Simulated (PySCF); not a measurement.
C3H6S: geometry relaxation

C3H6S, computed with PBE0-D3(BJ)/def2-SVP geometry optimisation from a GFN2-xTB Hessian, gas phase (PySCF 2.14.0).

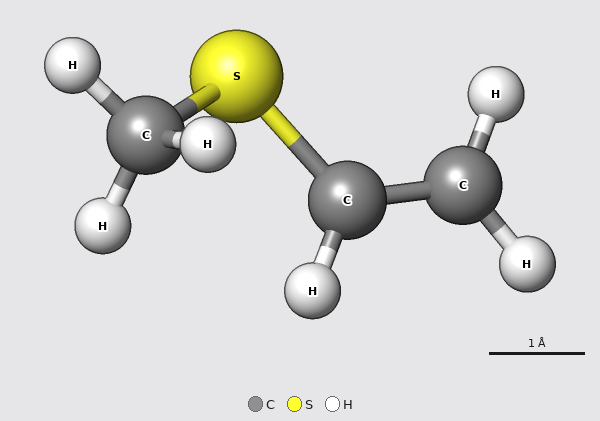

Fig. 1: The starting structure (ball-and-stick view, seen at a tilt).

Results in brief

| quantity | value |
| --- | --- |
| outcome | converged |
| total energy | −515.599205 hartree |
| hardware | 1 CPU thread, shared host |
| wall time | 14 s |
| peak memory | 0.36 GiB |

Input file
```
{"job": {"kind": "geom", "xc": "PBE0", "basis": "def2-SVP", "d3": "d3bj", "grid": 1, "maxiter": 40}, "charge": 0, "multiplicity": 1}
C      1.937698     0.918105     0.024904
C      0.799207     0.258880     0.160065
S     -0.574366     0.446993    -0.919161
C     -1.923759     0.033420     0.228127
H      2.751573     0.768590     0.712567
H      2.090438     1.623632    -0.772623
H      0.629236    -0.451955     0.954024
H     -1.797312    -0.983191     0.589280
H     -2.847524     0.113224    -0.335410
H     -1.931531     0.739894     1.053233
```

The first line tells a small driver script what to run in PySCF; the rest is the geometry in Å.

Launch command:
```bash
OMP_NUM_THREADS=1 python <driver script> task.json out
```

The program's output
```
step      E/eV     max force
  0    -14030.11955   0.9126
  1    -14030.16416   0.3860
  2    -14030.16426   0.2432
  3    -14030.16835   0.0952
  4    -14030.16868   0.1366
  5    -14030.16900   0.0198
```

Trajectory as extended XYZ (Å, eV, eV/Å), 6 frames, from step=0 to step=5
```
10
Properties=species:S:1:pos:R:3:forces:R:3 step=0 energy=-14030.11955
C     1.9377    0.9181    0.0249    0.2200   0.0350   0.0080
C     0.7992    0.2589    0.1601   -0.8350   0.1440  -0.3390
S    -0.5744    0.4470   -0.9192   -0.1070  -0.0590  -0.0560
C    -1.9238    0.0334    0.2281    0.6980   0.1870  -0.4100
H     2.7516    0.7686    0.7126    0.4860  -0.2100   0.3590
H     2.0904    1.6236   -0.7726    0.0630   0.4860  -0.4600
H     0.6292   -0.4520    0.9540    0.0450  -0.3930   0.5340
H    -1.7973   -0.9832    0.5893   -0.0600  -0.4300   0.2090
H    -2.8475    0.1132   -0.3354   -0.3990   0.0060  -0.2100
H    -1.9315    0.7399    1.0532   -0.1100   0.2340   0.3650
10
Properties=species:S:1:pos:R:3:forces:R:3 step=1 energy=-14030.16416
C     1.9829    0.9004   -0.0006   -0.1950  -0.0890   0.1380
C     0.7769    0.3429    0.1918    0.3840   0.0340   0.0200
S    -0.5986    0.5706   -0.8651   -0.1050  -0.0280   0.0460
C    -1.9386    0.0199    0.2192   -0.1120   0.1770   0.1270
H     2.8254    0.6505    0.6569   -0.1690   0.0300  -0.0930
H     2.1659    1.6159   -0.8073    0.0120  -0.0280  -0.0220
H     0.6187   -0.3585    1.0221   -0.0080   0.0260  -0.0480
H    -1.7613   -1.0043    0.5847    0.0070   0.0580  -0.0220
H    -2.8635    0.0206   -0.3819    0.1530   0.0090   0.0530
H    -2.0742    0.7098    1.0753    0.0340  -0.1900  -0.2000
10
Properties=species:S:1:pos:R:3:forces:R:3 step=2 energy=-14030.16426
C     1.9473    0.9279    0.0168    0.1570   0.1230  -0.0900
C     0.7921    0.2820    0.1761   -0.1690  -0.1420   0.1020
S    -0.5764    0.4293   -0.9104    0.1050   0.0470  -0.0300
C    -1.9222    0.0311    0.2173   -0.0640  -0.2080  -0.0050
H     2.7836    0.7316    0.6910    0.0270   0.0010  -0.0040
H     2.0997    1.6549   -0.7885   -0.0080  -0.0480   0.0550
H     0.6629   -0.4360    0.9996   -0.0010   0.0630  -0.0800
H    -1.8444   -1.0038    0.5899   -0.0010   0.0630  -0.0320
H    -2.8511    0.1254   -0.3608   -0.0270  -0.0080   0.0080
H    -1.9579    0.7252    1.0641   -0.0180   0.1080   0.0760
10
Properties=species:S:1:pos:R:3:forces:R:3 step=3 energy=-14030.16835
C     1.9608    0.9174    0.0128    0.0810   0.0230  -0.0100
C     0.7911    0.2967    0.1806   -0.0950  -0.0010   0.0060
S    -0.5843    0.4931   -0.8877    0.0090  -0.0040  -0.0240
C    -1.9318    0.0306    0.2207    0.0230   0.0410  -0.0060
H     2.8021    0.6965    0.6736    0.0080  -0.0060  -0.0070
H     2.1189    1.6456   -0.7871    0.0060   0.0120  -0.0020
H     0.6511   -0.4244    0.9944   -0.0010  -0.0170   0.0180
H    -1.7991   -0.9908    0.6037   -0.0010  -0.0450   0.0120
H    -2.8540    0.0668   -0.3743   -0.0130  -0.0100  -0.0040
H    -2.0211    0.7362    1.0583   -0.0170   0.0060   0.0160
10
Properties=species:S:1:pos:R:3:forces:R:3 step=4 energy=-14030.16868
C     1.9749    0.9085    0.0047   -0.1050  -0.0530   0.0370
C     0.7843    0.3252    0.1897    0.1200   0.0530  -0.0380
S    -0.5929    0.5417   -0.8712   -0.0400  -0.0090   0.0330
C    -1.9371    0.0253    0.2216    0.0070   0.0370   0.0100
H     2.8149    0.6695    0.6614   -0.0190  -0.0020  -0.0020
H     2.1505    1.6242   -0.8026   -0.0020   0.0040  -0.0170
H     0.6313   -0.3831    1.0125    0.0020  -0.0090   0.0120
H    -1.7774   -0.9997    0.5894    0.0020   0.0180   0.0020
H    -2.8566    0.0395   -0.3807    0.0260   0.0050   0.0070
H    -2.0581    0.7165    1.0703    0.0090  -0.0440  -0.0430
10
Properties=species:S:1:pos:R:3:forces:R:3 step=5 energy=-14030.16900
C     1.9688    0.9117    0.0083    0.0110  -0.0030   0.0040
C     0.7866    0.3140    0.1845   -0.0010   0.0030   0.0020
S    -0.5910    0.5258   -0.8773    0.0000  -0.0010   0.0010
C    -1.9344    0.0289    0.2218   -0.0140   0.0110   0.0030
H     2.8093    0.6754    0.6655   -0.0110   0.0020  -0.0090
H     2.1383    1.6352   -0.7939    0.0020   0.0010  -0.0020
H     0.6396   -0.4025    1.0019   -0.0020  -0.0020   0.0010
H    -1.7804   -0.9926    0.6005   -0.0010   0.0040   0.0000
H    -2.8543    0.0437   -0.3794    0.0170  -0.0020   0.0100
H    -2.0488    0.7281    1.0630   -0.0010  -0.0140  -0.0100
```

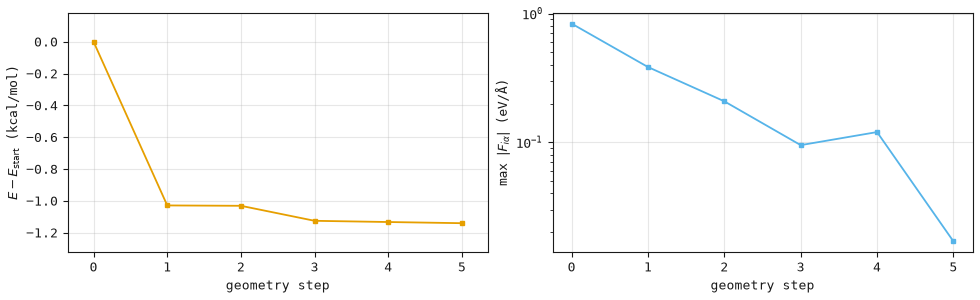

Fig. 2: Progress of the relaxation, step by step (steps are counted from 0).

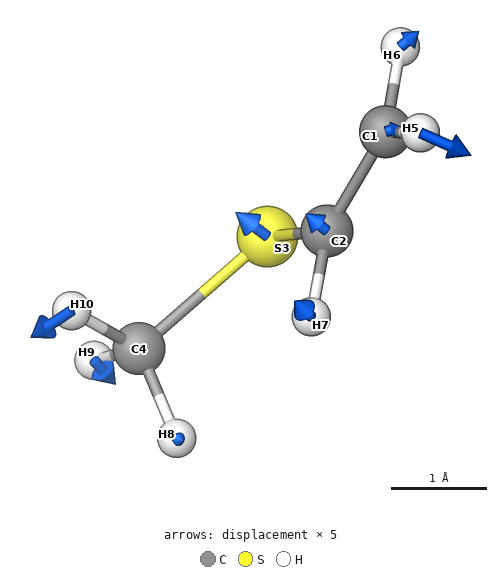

Fig. 3: The starting structure with the displacements as blue arrows, magnified 5 times (ball-and-stick view, seen at a tilt). The two geometries are laid on each other by the best rigid fit. The largest moves after the best rigid fit, 0.12 Å, are those of H5 and H10. Largest moves by element: H 0.12 Å, S 0.09 Å, C 0.06 Å. Among the contacts that change: C2–H7 1.079 → 1.097 Å, C1–H5 1.076 → 1.093 Å, C1–C2 1.322 → 1.336 Å, C4–H10 1.086 → 1.100 Å. Among the angles that change: C1–C2–H7 122.6° → 120.6°. Over 5 geometry steps the energy falls by 1.14 kcal/mol. Largest force component: 0.83 eV/Å at the start, 0.017 eV/Å at the end. (Atoms are counted from 1 in the order of the input.)

Hardware used: one thread of Arm Neoverse V1. The machine was shared with other jobs.
